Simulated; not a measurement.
**Run report: SnSiH4O, geometry relaxation**

SnSiH4O, computed with B3LYP/def2-SVP, RKS, core potentials def2-SVP.

Figures and captions count atoms from 1; the log counts them from 0 in places.

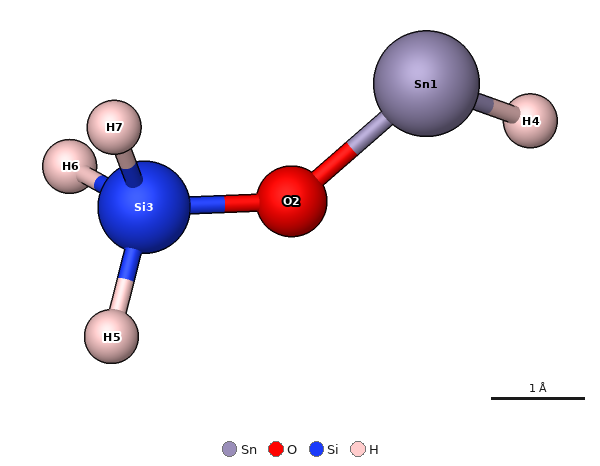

Figure 1. The starting structure (ball-and-stick view, seen at a tilt; atoms are numbered from 1 in the order of the input). Sticks mark near contacts.

### Key numbers

```tsv
quantity	value
outcome	converged
total energy	−581.394443 hartree
basis functions	78
largest force	0.006 eV/Å
SCF solution under orbital rotations	stable
dipole moment	2.15 D
hardware	1 thread of Arm Neoverse V1, 24 GiB of memory available, shared host
wall time	23 s
peak memory	0.16 GiB
```

### The input
```yaml
crystal:
  periodic: [false, false, false]
  atoms:
    - {symbol: Sn, position_ang: [-0.420700, 1.874500, -0.493500]}
    - {symbol: O, position_ang: [0.210000, 0.039300, -0.694400]}
    - {symbol: Si, position_ang: [0.713800, -1.182700, 0.276900]}
    - {symbol: H, position_ang: [-1.435700, 2.176300, -1.877100]}
    - {symbol: H, position_ang: [1.729100, -1.982100, -0.456700]}
    - {symbol: H, position_ang: [-0.427200, -2.061300, 0.643600]}
    - {symbol: H, position_ang: [1.330300, -0.652900, 1.525000]}
basis:
  gaussian:
    orbitals: def2-SVP
hamiltonian:
  xc: {name: B3LYP}
relax: {}
```

Command:
```bash
dft run in.yaml --threads 1 --pin off --max-ram 3480MiB --events-out events.jsonl --progress --plain --runs-dir runs
```

### Log
```
The last accepted step is kept in runs//last_step.txt (removed where the run ends without a failure and the disk answers)
Functional definition: B3LYP
  name "B3LYP"
  parameter a0 = 0.2
  parameter ax = 0.72
  parameter ac = 0.81
  exchange = (1 - a0 - ax)*slater_x + ax*b88_x + a0*exact_x
  correlation = (1 - ac)*vwn_rpa_c + ac*lyp_c
908 factors; integrals over basis functions are off by at most 3.4e-4 eV
mean field evaluation 1: about -15814.3432 eV, gradient 5.6e1 eV
mean field evaluation 2: about -15754.7379 eV, gradient 1.6e2 eV
mean field evaluation 4: about -15820.2593 eV, gradient 4.4e0 eV
mean field evaluation 8: about -15820.3362 eV, gradient 3.4e-2 eV
mean field -15820.33619554 eV, -581.3866317772 hartree, gradient 2.6e-5 eV, S^2 0.000000; 0 other end points of the search recorded, 0 dependent functions left out
the calculation of the forces begins
reference -15820.33645225 eV, -581.3866412109 hartree; 24, 24 occupied and 54, 54 virtual orbitals, 908 factors
relax step   1: F+E_penalty+E_count = -15820.33619554 eV  Δ(F+E_penalty+E_count) = +0.000e0 eV  max|allowed force component| = 1.831e0 eV/Å  Δτ_max = 0.0000 Å  (24 SCF iters, accepted)
these checks for a lower state are left out or cut short: starts, cluster_reference, orbital_swaps, neighbouring_geometries, increment
908 factors; integrals over basis functions are off by at most 3.6e-4 eV
mean field evaluation 16: about -15820.3544 eV, gradient 1.1e1 eV
mean field -15820.49115318 eV, -581.3923263653 hartree, gradient 2.3e-5 eV, S^2 0.000000; 0 other end points of the search recorded, 0 dependent functions left out
the calculation of the forces begins
reference -15820.49141212 eV, -581.3923358812 hartree; 24, 24 occupied and 54, 54 virtual orbitals, 908 factors
relax step   2: F+E_penalty+E_count = -15820.49115318 eV  Δ(F+E_penalty+E_count) = -1.550e-1 eV  max|allowed force component| = 7.810e-1 eV/Å  Δτ_max = 0.1962 Å  (28 SCF iters, accepted)
these checks for a lower state are left out or cut short: starts, cluster_reference, orbital_swaps, neighbouring_geometries, increment
908 factors; integrals over basis functions are off by at most 3.6e-4 eV
mean field -15820.53285305 eV, -581.3938588072 hartree, gradient 1.9e-5 eV, S^2 0.000000; 0 other end points of the search recorded, 0 dependent functions left out
the calculation of the forces begins
reference -15820.53311191 eV, -581.3938683201 hartree; 24, 24 occupied and 54, 54 virtual orbitals, 908 factors
relax step   3: F+E_penalty+E_count = -15820.53285305 eV  Δ(F+E_penalty+E_count) = -4.170e-2 eV  max|allowed force component| = 9.599e-2 eV/Å  Δτ_max = 0.0679 Å  (25 SCF iters, accepted)
these checks for a lower state are left out or cut short: starts, cluster_reference, orbital_swaps, neighbouring_geometries, increment
908 factors; integrals over basis functions are off by at most 3.5e-4 eV
mean field evaluation 32: about -15820.5463 eV, gradient 2.4e-1 eV
mean field -15820.54660402 eV, -581.3943641460 hartree, gradient 1.5e-5 eV, S^2 0.000000; 0 other end points of the search recorded, 0 dependent functions left out
the calculation of the forces begins
reference -15820.54686409 eV, -581.3943737034 hartree; 24, 24 occupied and 54, 54 virtual orbitals, 908 factors
relax step   4: F+E_penalty+E_count = -15820.54660402 eV  Δ(F+E_penalty+E_count) = -1.375e-2 eV  max|allowed force component| = 8.205e-2 eV/Å  Δτ_max = 0.1638 Å  (28 SCF iters, accepted)
these checks for a lower state are left out or cut short: starts, cluster_reference, orbital_swaps, neighbouring_geometries, increment
908 factors; integrals over basis functions are off by at most 3.5e-4 eV
mean field -15820.54669806 eV, -581.3943676018 hartree, gradient 7.7e-5 eV, S^2 0.000000; 0 other end points of the search recorded, 0 dependent functions left out
the calculation of the forces begins
reference -15820.54695869 eV, -581.3943771799 hartree; 24, 24 occupied and 54, 54 virtual orbitals, 908 factors
relax step   5: F+E_penalty+E_count = -15820.54669806 eV  Δ(F+E_penalty+E_count) = -9.404e-5 eV  max|allowed force component| = 1.651e-1 eV/Å  Δτ_max = 0.0636 Å  (23 SCF iters, accepted)
these checks for a lower state are left out or cut short: starts, cluster_reference, orbital_swaps, neighbouring_geometries, increment
908 factors; integrals over basis functions are off by at most 3.5e-4 eV
mean field -15820.54850024 eV, -581.3944338308 hartree, gradient 7.5e-5 eV, S^2 0.000000; 0 other end points of the search recorded, 0 dependent functions left out
the calculation of the forces begins
reference -15820.54876060 eV, -581.3944433989 hartree; 24, 24 occupied and 54, 54 virtual orbitals, 908 factors
relax step   6: F+E_penalty+E_count = -15820.54850024 eV  Δ(F+E_penalty+E_count) = -1.802e-3 eV  max|allowed force component| = 5.274e-3 eV/Å  Δτ_max = 0.0251 Å  (24 SCF iters, accepted)
```

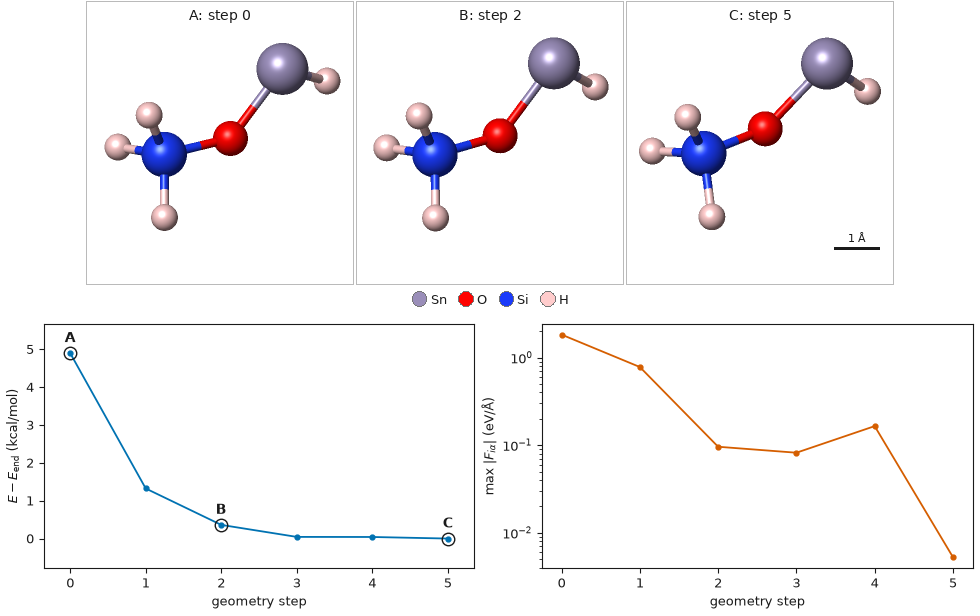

Figure 2. Frames of the relaxation (ball-and-stick view, seen at a tilt) above the curves, on which the letters mark them (the first geometry is step 0 here and step 1 in the log).

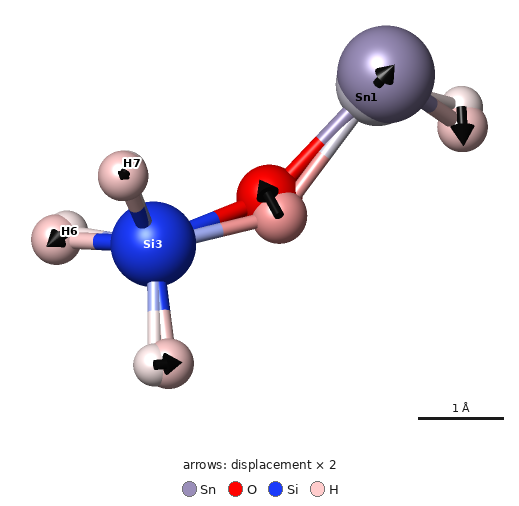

Figure 3. Start (faint) and end (solid) with the displacements as black arrows, magnified 2 times (ball-and-stick view, seen at a tilt). The two geometries are laid on each other by the best rigid fit. After 5 geometry steps the energy has fallen by 4.90 kcal/mol. The largest force component goes from 1.8 to 0.0053 eV/Å. The largest move after the best rigid fit is that of O2, 0.29 Å. Largest moves by element: O 0.29 Å, H 0.24 Å, Sn 0.18 Å, Si 0.04 Å. Among the contacts that change: Sn1–O2 1.951 → 2.019 Å, Sn1–H4 1.742 → 1.799 Å, O2–Si3 1.640 → 1.655 Å, Si3–H7 1.489 → 1.500 Å. Among the angles that change: O2–Sn1–H4 105.6° → 92.7°, Sn1–O2–Si3 137.7° → 141.9°. (Atoms are counted from 1 in the order of the input.)

```
908 factors; integrals over basis functions are off by at most 3.5e-4 eV
mean field -15820.54850024 eV, -581.3944338308 hartree, gradient 7.5e-5 eV, S^2 0.000000; 1 other end points of the search recorded, 0 dependent functions left out
the calculation of the forces begins
reference -15820.54876060 eV, -581.3944433989 hartree; 24, 24 occupied and 54, 54 virtual orbitals, 908 factors
Total energy: -15820.54876060 eV, -581.3944433989 hartree
Atom 0 at    -0.379511     2.044297    -0.449942 Å, force     0.001577     0.003421    -0.001129 eV/Å
Atom 1 at    -0.041613     0.056262    -0.542904 Å, force    -0.002130    -0.000666    -0.000832 eV/Å
Atom 2 at     0.677300    -1.183861     0.285154 Å, force    -0.004143     0.003291    -0.000697 eV/Å
Atom 3 at    -1.275427     2.052185    -2.010434 Å, force    -0.001484     0.000990    -0.000003 eV/Å
Atom 4 at     1.693554    -1.859649    -0.575659 Å, force     0.005274    -0.001690     0.000640 eV/Å
Atom 5 at    -0.343049    -2.196379     0.691811 Å, force    -0.000247    -0.003138     0.001777 eV/Å
Atom 6 at     1.368345    -0.701755     1.525775 Å, force     0.001153    -0.002209     0.000243 eV/Å
Dipole moment:    -0.006633     0.426706     0.135012 e Å
```

### Trajectory as extended XYZ (Å, eV, eV/Å), 6 frames, from step=1 to step=6
```
7
Properties=species:S:1:pos:R:3:forces:R:3 step=1 energy=-15820.33620
Sn   -0.4207    1.8745   -0.4935    0.1270   1.8307   1.2910
O     0.2100    0.0393   -0.6944   -0.1444  -0.8681  -0.7868
Si    0.7138   -1.1827    0.2769    0.3226  -0.3783   0.0686
H    -1.4357    2.1763   -1.8771   -0.3352  -0.3549  -0.8176
H     1.7291   -1.9821   -0.4567    0.0809  -0.1230   0.0147
H    -0.4272   -2.0613    0.6436   -0.0938  -0.1100   0.0692
H     1.3303   -0.6529    1.5250    0.0429   0.0037   0.1608
7
Properties=species:S:1:pos:R:3:forces:R:3 step=2 energy=-15820.49115
Sn   -0.3822    2.0076   -0.3567   -0.4269  -0.0888  -0.7810
O     0.1358    0.0788   -0.6760   -0.0109   0.0710   0.0445
Si    0.7050   -1.1711    0.2446   -0.0318  -0.0485   0.1399
H    -1.3835    2.0013   -1.9488    0.3786   0.1394   0.6231
H     1.7179   -1.9769   -0.4936    0.0160   0.0121  -0.0516
H    -0.4219   -2.0645    0.6464   -0.0031  -0.0776  -0.0205
H     1.3286   -0.6642    1.5078    0.0781  -0.0076   0.0457
7
Properties=species:S:1:pos:R:3:forces:R:3 step=3 energy=-15820.53285
Sn   -0.4114    1.9910   -0.4102    0.0176   0.0531   0.0200
O     0.1247    0.0587   -0.6764   -0.0960   0.0749  -0.0335
Si    0.7060   -1.1769    0.2581   -0.0067  -0.0549   0.0497
H    -1.3716    2.0656   -1.9303    0.0327  -0.0420  -0.0281
H     1.7202   -1.9752   -0.4880    0.0236   0.0119  -0.0320
H    -0.4094   -2.0882    0.6555    0.0042  -0.0364   0.0096
H     1.3411   -0.6638    1.5151    0.0246  -0.0065   0.0142
7
Properties=species:S:1:pos:R:3:forces:R:3 step=4 energy=-15820.54660
Sn   -0.3785    2.0255   -0.4371   -0.0160   0.0524  -0.0177
O    -0.0153    0.0464   -0.5922    0.0336  -0.0755   0.0695
Si    0.6816   -1.1812    0.2787    0.0179  -0.0810  -0.0820
H    -1.2969    2.0674   -1.9849    0.0110  -0.0017   0.0062
H     1.7094   -1.8892   -0.5540   -0.0781   0.0638   0.0693
H    -0.3571   -2.1783    0.6909    0.0473   0.0398  -0.0138
H     1.3563   -0.6794    1.5224   -0.0157   0.0021  -0.0314
7
Properties=species:S:1:pos:R:3:forces:R:3 step=5 energy=-15820.54670
Sn   -0.3906    2.0451   -0.4483    0.0035   0.0875   0.0313
O    -0.0217    0.0674   -0.5325   -0.0742  -0.0212  -0.1244
Si    0.6787   -1.1873    0.2805    0.0859   0.0207   0.1651
H    -1.2782    2.0462   -2.0127   -0.0057  -0.0123  -0.0156
H     1.6936   -1.8683   -0.5781   -0.0113  -0.0036  -0.0029
H    -0.3506   -2.1900    0.6904    0.0028  -0.0066  -0.0211
H     1.3684   -0.7020    1.5246   -0.0010  -0.0644  -0.0324
7
Properties=species:S:1:pos:R:3:forces:R:3 step=6 energy=-15820.54850
Sn   -0.3795    2.0443   -0.4499    0.0016   0.0034  -0.0011
O    -0.0416    0.0563   -0.5429   -0.0021  -0.0007  -0.0008
Si    0.6773   -1.1839    0.2852   -0.0041   0.0033  -0.0007
H    -1.2754    2.0522   -2.0104   -0.0015   0.0010   0.0000
H     1.6936   -1.8596   -0.5757    0.0053  -0.0017   0.0006
H    -0.3430   -2.1964    0.6918   -0.0002  -0.0031   0.0018
H     1.3683   -0.7018    1.5258    0.0012  -0.0022   0.0002
```

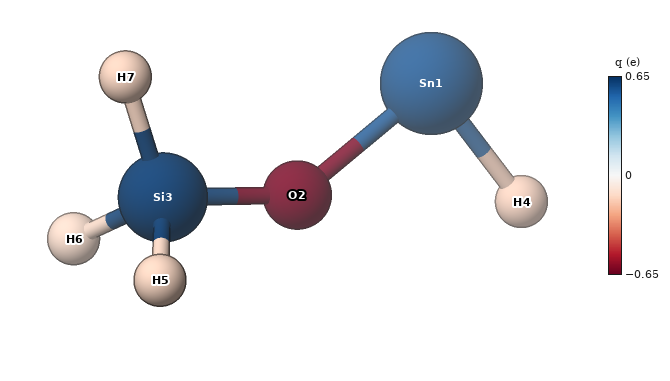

Figure 4. Mulliken charges, as the colour of each atom (ball-and-stick view, seen at a tilt; atoms are numbered from 1 in the order of the input). By element: Sn +0.57, O −0.62, Si +0.62 and H −0.17 to −0.13 e.
